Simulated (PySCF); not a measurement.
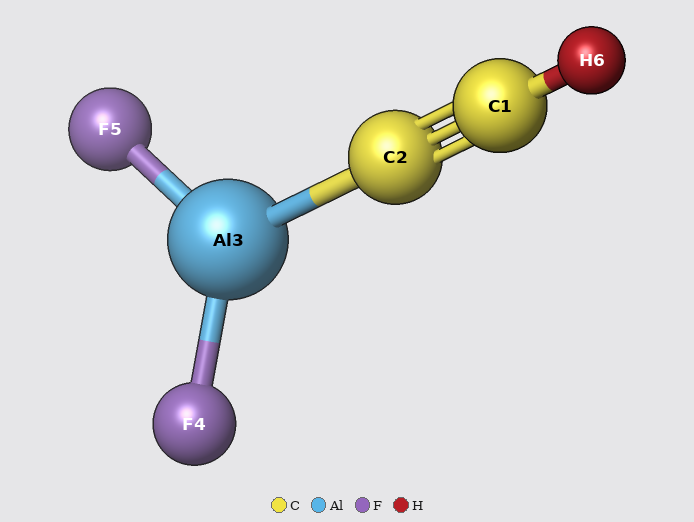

Computed geometry: GFN2-xTB optimisation. No frequency run is at hand to confirm it as a minimum. Method: B3LYP/pcJ-1 indirect spin-spin coupling, non-relativistic, gas phase (PySCF 2.14.0). Isotopes: 27Al, 13C, 19F, 1H.

Give the spin–spin coupling constants of these pairs, with the number of bonds between them: C1/C2, C1/H6, C2/Al3, Al3/F5, Al3/F4, C1/Al3, C2/F5, C2/H6, C2/F4, F4/F5, C1/F5, C1/F4, Al3/H6.

```csv
pair,bonds apart,J (Hz)
"C1, C2",1,163.8
"C1, H6",1,255.0
"C2, Al3",1,302.6
"Al3, F5",1,−273.7
"Al3, F4",1,−273.4
"C1, Al3",2,62.0
"C2, F5",2,28.4
"C2, H6",2,45.3
"C2, F4",2,28.5
"F4, F5",2,−139.5
"C1, F5",3,9.2
"C1, F4",3,9.2
"Al3, H6",3,11.2
```

Density functionals are unreliable for couplings to fluorine, so those rows may be far off.

The geometry is semi-empirical. Around Al such bond lengths and angles can be off by a tenth of an ångström or more and by several degrees, and values that hang on the shape move with them.

Run time: the B3LYP/pcJ-1 indirect spin-spin coupling run behind this (6 atoms in its input) needed 23 s (wall time) on one thread of Arm Neoverse N1, with a peak memory of 0.63 GiB. The host was shared with other jobs.
